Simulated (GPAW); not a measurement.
# Eigenchannels: In chain with an Ag atom on top of one atom

The transmission of an In chain with an Ag atom on top of one atom is taken apart here into eigenchannels, independent ways through the junction (PBE in GPAW, DZP basis). They are numbered by size at each energy, so that one number can stand for different waves at different energies. The atoms stand where they were built, without relaxation. Spin–orbit coupling is left out. Both spins are treated alike.

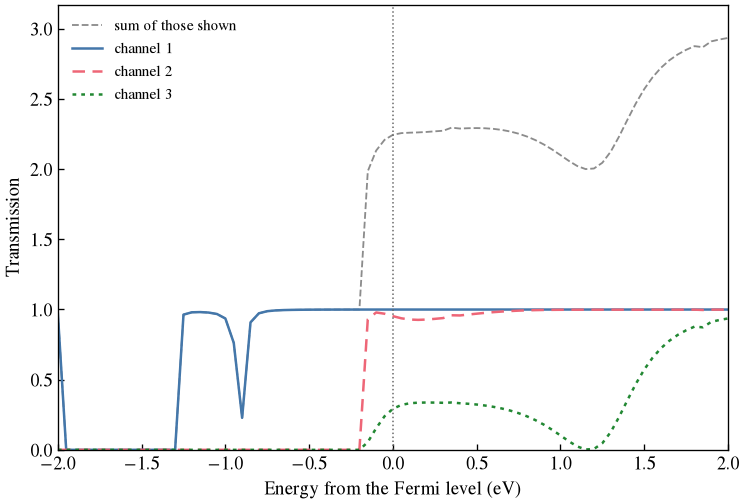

At the Fermi level channel 1, channel 2 and channel 3 pass 1.00, 0.95 and 0.29 of an electron wave for each spin. In this window channel 2 passes more than a tenth only from −0.15 eV on. The leads are straight, evenly spaced chains, which a free chain of such atoms needn't be.

Values given without a source come from calculations.

Run time: 62 s on 1 thread of Arm Neoverse V1, shared host (GPAW, transmission, PBE, LCAO, In11Ag, 12 atoms, k-mesh 1×1×3, basis dzp, transverse mesh 1×1).
